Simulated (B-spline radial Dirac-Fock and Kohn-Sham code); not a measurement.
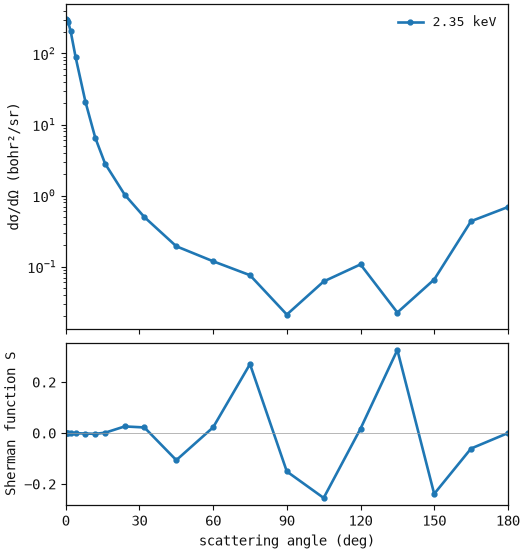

Figure. Differential cross section for elastic electron scattering and the Sherman function against angle at 2.35 keV, computed at the marked angles. System: neutral nobelium. Computed with a B-spline radial atomic code: Dirac partial waves in the static Dirac–Fock field with Furness–McCarthy exchange, no polarisation or absorption.

Describe what the figure shows.

At 2.35 keV the cross section is 309 bohr²/sr at 0°, 0.021 at 90° and 0.69 at 180°, with minima near 90° and 135°; among the marked angles the Sherman function is largest in size at 135° (0.33), though it can peak far more sharply between them at a deep minimum; the integral is 7.77 bohr².
